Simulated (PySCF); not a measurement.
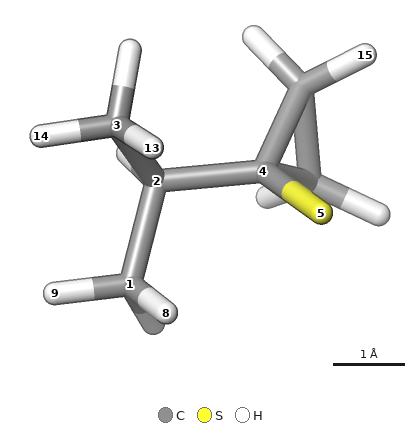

Figure 1. The structure (stick view, seen at a tilt; atoms are numbered from 1 in the order of the input). Bond lengths as drawn: C–C 1.50 to 1.53 Å, C–H 1.08 to 1.10 Å and C–S 1.78 Å.

## NMR shielding calculation of C₆H₁₁S (charge −1)

- system: C₆H₁₁S, charge −1, SMILES CC(C)C1([S-])CC1
- method: GIAO PBE0/pcSseg-1 NMR shielding, non-relativistic, gas phase (PySCF 2.14.0)

Some settings of this run were made unusual or wrong on purpose. The geometry comes from this level: GFN2-xTB. Figures and captions count atoms from 1; the log counts them from 0 in places.

**Input**
```
{"job": {"kind": "nmr", "xc": "PBE0", "basis": "pcSseg-1", "pop": true, "scf": {"conv": 1e-15, "max_cycle": 84}}, "charge": -1, "multiplicity": 1}
C     -1.106122    -1.456590    -0.468110
C     -0.554436    -0.034526    -0.421336
C     -1.635205     0.942477     0.032686
C      0.625481     0.024668     0.544591
S      0.239984    -0.411561     2.225238
C      1.656284     1.092837     0.284937
C      1.974715    -0.345982    -0.015583
H     -1.330187    -1.765947     0.551144
H     -2.012164    -1.513915    -1.073834
H     -0.362587    -2.139321    -0.877972
H     -0.207580     0.251890    -1.427775
H     -1.268224     1.966853    -0.020724
H     -1.879063     0.720293     1.069944
H     -2.534792     0.855444    -0.578892
H      2.139808     1.547315     1.138440
H      1.520543     1.768828    -0.554077
H      2.054075    -0.642081    -1.057489
H      2.670709    -0.854364     0.637157
```

The first line tells a small driver script what to run in PySCF; the rest is the geometry in Å.

Run on 1 CPU thread, shared host.

Run as:
```bash
OMP_NUM_THREADS=1 python <driver script> task.json out
```

**Log**
```
final grid: 138088 points
cycle   1  E = -632.8671541604  dE =  7.706e-01  |g| = 5.738e-01  |ddm| = 3.769e+00
cycle   2  E = -632.8507144235  dE =  1.644e-02  |g| = 6.685e-01  |ddm| = 2.521e+00
cycle   3  E = -632.9795425328  dE = -1.288e-01  |g| = 7.086e-02  |ddm| = 1.462e+00
cycle   4  E = -632.9801753643  dE = -6.328e-04  |g| = 4.698e-02  |ddm| = 1.350e-01
cycle   5  E = -632.9807013164  dE = -5.260e-04  |g| = 6.482e-03  |ddm| = 6.242e-02
cycle   6  E = -632.9807095001  dE = -8.184e-06  |g| = 2.754e-03  |ddm| = 1.310e-02
cycle   7  E = -632.9807115209  dE = -2.021e-06  |g| = 5.070e-04  |ddm| = 4.587e-03
cycle   8  E = -632.9807115872  dE = -6.634e-08  |g| = 9.790e-05  |ddm| = 9.367e-04
cycle   9  E = -632.9807115896  dE = -2.359e-09  |g| = 4.896e-05  |ddm| = 2.589e-04
cycle  10  E = -632.9807115902  dE = -6.338e-10  |g| = 6.999e-06  |ddm| = 8.045e-05
cycle  11  E = -632.9807115902  dE = -1.467e-11  |g| = 2.214e-06  |ddm| = 1.868e-05
cycle  12  E = -632.9807115902  dE = -6.366e-12  |g| = 6.986e-07  |ddm| = 3.323e-06
cycle  13  E = -632.9807115902  dE =  1.478e-12  |g| = 1.874e-07  |ddm| = 1.255e-06
cycle  14  E = -632.9807115902  dE =  0.000e+00  |g| = 3.037e-08  |ddm| = 3.922e-07
converged SCF energy = -632.9807115902

GIAO shielding tensors (ppm)
atom      isotropic    diamagn.    paramagn.     s11        s22        s33       span
  0 C      163.909     246.482     -82.573    143.583    162.054    186.090     42.507
  1 C      143.274     241.957     -98.683    127.257    139.364    163.201     35.943
  2 C      163.921     246.474     -82.553    143.568    162.047    186.147     42.578
  3 C      152.509     246.050     -93.541    126.783    129.622    201.122     74.340
  4 S      662.672    1058.472    -395.801    488.907    531.271    967.837    478.929
  5 C      163.121     253.870     -90.749    112.788    177.965    198.610     85.823
  6 C      163.111     253.875     -90.764    112.757    177.941    198.636     85.879
  7 H       28.446      30.035      -1.589     22.880     30.871     31.588      8.708
  8 H       31.954      30.857       1.097     27.058     29.841     38.964     11.906
  9 H       31.213      31.115       0.098     25.795     29.807     38.037     12.243
 10 H       31.335      33.229      -1.895     27.402     30.306     36.296      8.895
 11 H       31.213      31.115       0.098     25.794     29.809     38.037     12.243
 12 H       28.451      30.039      -1.589     22.885     30.880     31.587      8.703
 13 H       31.958      30.860       1.098     27.060     29.843     38.972     11.911
 14 H       31.657      32.691      -1.035     25.506     29.567     39.897     14.391
 15 H       31.674      33.311      -1.637     25.755     29.309     39.957     14.202
 16 H       31.671      33.310      -1.639     25.752     29.309     39.954     14.202
 17 H       31.657      32.693      -1.035     25.503     29.572     39.898     14.395
```

**Outcome**

```json
{"quantity": "outcome", "value": "converged"}
{"quantity": "total energy", "value": "−632.980712 hartree"}
{"quantity": "HOMO", "value": "0.34 eV"}
{"quantity": "LUMO", "value": "5.20 eV"}
{"quantity": "isotropic shielding, C", "value": "143.3 to 163.9 ppm"}
{"quantity": "isotropic shielding, S", "value": "662.7 ppm"}
{"quantity": "isotropic shielding, H", "value": "28.4 to 32.0 ppm"}
{"quantity": "wall time", "value": "2.5 min (CPU time 92 s; the host was busy)"}
{"quantity": "peak memory", "value": "0.88 GiB"}
```

Some settings of this run were drawn to be unusual or wrong. It converged; results that depend on the unusual settings are not reference values. The highest filled orbital lies above zero: either the extra electron isn't bound at this level, or the self-interaction error of the functional lifts the level.

Hardware: one thread of Intel Xeon at 2.5 GHz. The machine was shared with other jobs.
